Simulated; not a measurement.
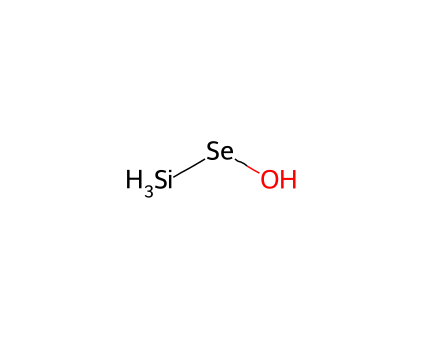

The picture comes from a calculation with the program.

2D structure.

Q: Transcribe the drawing into SMILES.

A: O[Se][SiH3]

Q: Give the formula, hydrogens included.

A: H4OSeSi.

Q: An optimisation with PBE0-D4/def2-TZVP gave a structure of which point group?

A: C1.

Cost: the PBE0-D4/def2-TZVP relaxation behind this (7 atoms in its input) took 53 s on 2 threads of Arm Neoverse V2. The host was shared, and the program was a development build.
